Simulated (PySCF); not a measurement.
**Core-level calculation, with input and output: C₃H₁₀BN**

System: C₃H₁₀BN, SMILES CCBNC.
Method: delta-SCF UKS PBE0, pcX-2 on the ionised atom, pcseg-1 elsewhere, spin-free X2C (PySCF 2.14.0).

Figures and captions count atoms from 1; the log counts them from 0 in places.

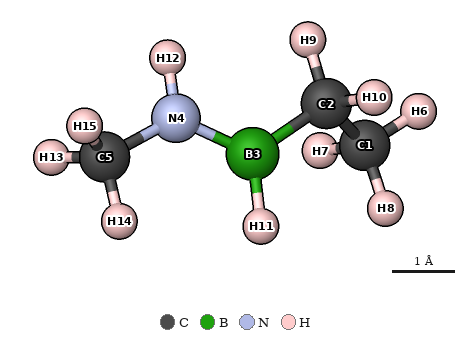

*The structure as given in the input (ball-and-stick view, seen at a tilt; atoms are numbered from 1 in the order of the input).*

Bond lengths as drawn: B–C 1.58 Å, B–H 1.22 Å, B–N 1.39 Å, C–C 1.53 Å, C–H 1.10 to 1.11 Å, C–N 1.44 Å and H–N 1.02 Å.

**Input**
```
{"job": {"kind": "xps", "xc": "PBE0"}, "charge": 0, "multiplicity": 1}
C     -2.390055    -0.340762    -0.385908
C     -1.259730     0.639366    -0.070545
B      0.146251     0.171350    -0.615917
N      1.276122     0.110583     0.197213
C      2.608695    -0.282442    -0.182854
H     -3.371672     0.033373    -0.053705
H     -2.229712    -1.314299     0.104955
H     -2.459324    -0.535318    -1.468050
H     -1.225558     0.845043     1.014918
H     -1.486174     1.610902    -0.550211
H      0.282260    -0.150743    -1.781638
H      1.184372     0.371044     1.174091
H      2.950827    -1.175562     0.368291
H      2.624732    -0.521263    -1.254762
H      3.343953     0.520993    -0.003935
```

The first line tells a small driver script what to run in PySCF; the rest is the geometry in Å.

Machine: 1 CPU thread, shared host.

Launched with:
```bash
OMP_NUM_THREADS=1 python <driver script> task.json out
```

**What the program printed**
```
ground state, core basis on atom 0 (C), 151 functions
  cycle   1  E = -199.74556614  |g| = 3.86e-01
  cycle   2  E = -199.74191813  |g| = 4.17e-01
  cycle   3  E = -199.78757898  |g| = 3.52e-02
  cycle   4  E = -199.78781301  |g| = 1.68e-02
  cycle   5  E = -199.78787498  |g| = 5.77e-03
  cycle   6  E = -199.78788146  |g| = 1.53e-03
  cycle   7  E = -199.78788185  |g| = 1.74e-04
  E(ground) = -199.78793737 Eh
hole in C 1s of atom 0
  cycle   1  E = -188.58708753  |g| = 1.51e+00
  cycle   2  E = -188.27825677  |g| = 1.56e+00
  cycle   3  E = -189.11141288  |g| = 2.48e-01
[... 54 cycles left out ...]
  cycle   5  E = -199.78824500  |g| = 1.52e-04
  E(ground) = -199.78817906 Eh
hole in C 1s of atom 4
  cycle   1  E = -188.54244703  |g| = 1.51e+00
  cycle   2  E = -188.08364927  |g| = 1.66e+00
  cycle   3  E = -189.04849233  |g| = 2.90e-01
  cycle   4  E = -189.07819528  |g| = 1.29e-01
  cycle   5  E = -189.08593243  |g| = 3.18e-02
  cycle   6  E = -189.08634828  |g| = 8.79e-03
  cycle   7  E = -189.08638860  |g| = 2.39e-03
  cycle   8  E = -189.08639383  |g| = 1.14e-03
  cycle   9  E = -189.08639507  |g| = 4.44e-04
  E(ion) = -189.08637659 Eh   <S^2> = 0.7632   hole on atom = 1.000   binding energy = 291.211 eV
```

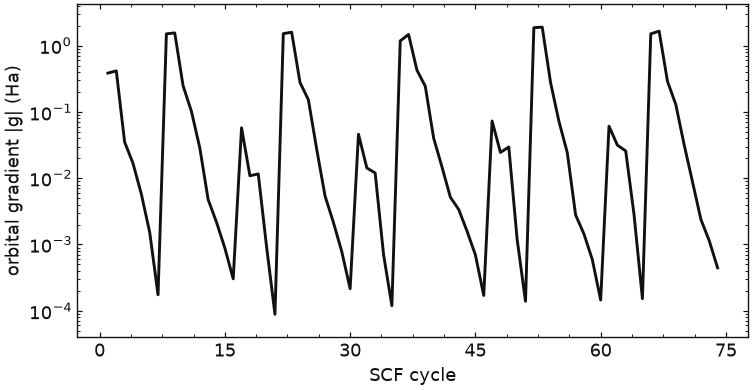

*Convergence of the self-consistent field: orbital gradient |g| against the SCF cycle.*

All cycles printed in the log are drawn one after another.

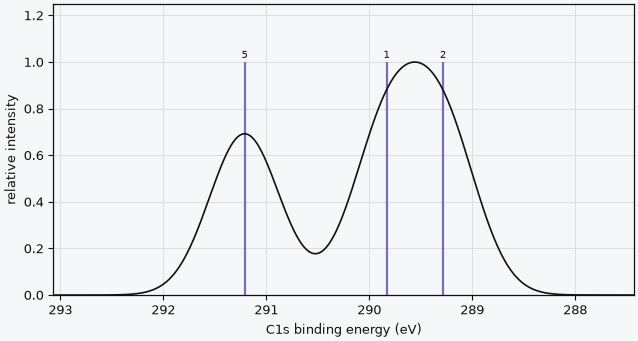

*C1s binding energies by ΔSCF of the atoms computed, labelled by atom number, with a Gaussian envelope of 0.8 eV full width.*

They run from 289.28 eV (atom 2) to 291.21 eV (atom 5).

**Key numbers**

| quantity | value |
| --- | --- |
| outcome | converged |
| wall time | 37 s |
| peak memory | 0.58 GiB |

Hardware used: one thread of Arm Neoverse V1. The machine was shared with other jobs.
